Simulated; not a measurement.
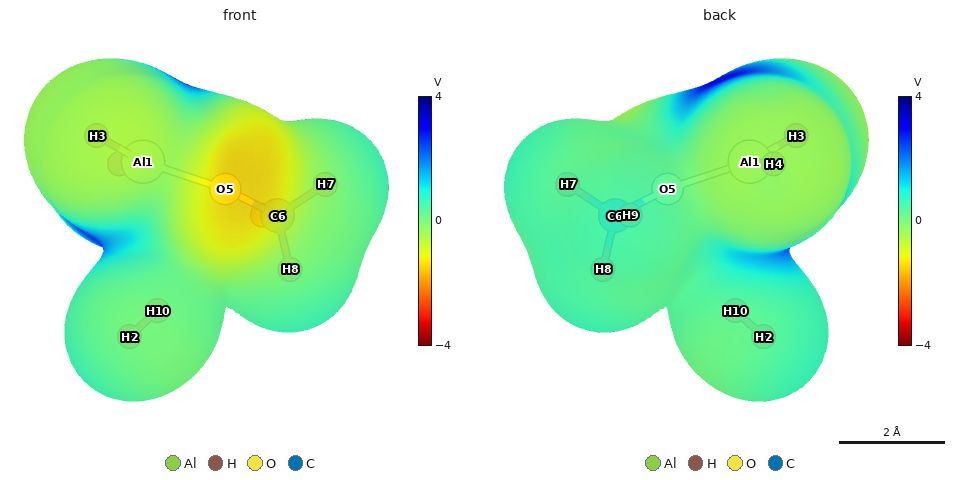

CH₅AlO···H₂. The electrostatic potential painted on the density surface at 0.002 e/bohr³, seen from the front and from behind; the colour scale runs from red (negative) to blue (positive).

Computed with RKS PBE0-D4/6-31G*.

Input

```
crystal:
  periodic: [false, false, false]
  atoms:
    - { symbol: Al, position_ang: [0.188939, -0.399832, -0.490869] }
    - { symbol: H, position_ang: [-0.293855, -0.277208, 2.225996] }
    - { symbol: H, position_ang: [1.447411, 0.550953, -0.370696] }
    - { symbol: H, position_ang: [-1.220147, -0.005441, -1.11346] }
    - { symbol: O, position_ang: [0.408671, -2.044928, 0.065469] }
    - { symbol: C, position_ang: [-0.572329, -3.049199, 0.059627] }
    - { symbol: H, position_ang: [-0.11796, -4.008339, -0.221125] }
    - { symbol: H, position_ang: [-1.011986, -3.165745, 1.063871] }
    - { symbol: H, position_ang: [-1.396057, -2.845506, -0.646472] }
    - { symbol: H, position_ang: [-0.066986, -0.852854, 1.872161] }
basis:
  gaussian: { orbitals: "6-31G*" }
hamiltonian:
  xc: pbe0
  dispersion: d4
relax:
  f_tol: 0.03
  max_steps: 50
output:
  orbitals: {}
```

Command:

```sh
dft run input.yaml --threads 1 --pin off --max-ram 2048MiB --backend cpu --events-out ev --progress --plain --runs-dir out
```

The fields are those of the run's last geometry, not of the input's.

> Where is the surface potential most negative and most positive?

The most negative region (about −1.5 V) lies over O5, the most positive (about +3.0 V) over Al1. O5 is a likely acceptor of a hydrogen bond.

Cost: the PBE0-D4/6-31G* relaxation behind this (10 atoms in its input) needed 28 s (wall time) on one thread of Intel Xeon Platinum 8375C (Ice Lake), with a peak memory of 0.15 GiB. The host was shared, so the time is rough. The program was a development build.
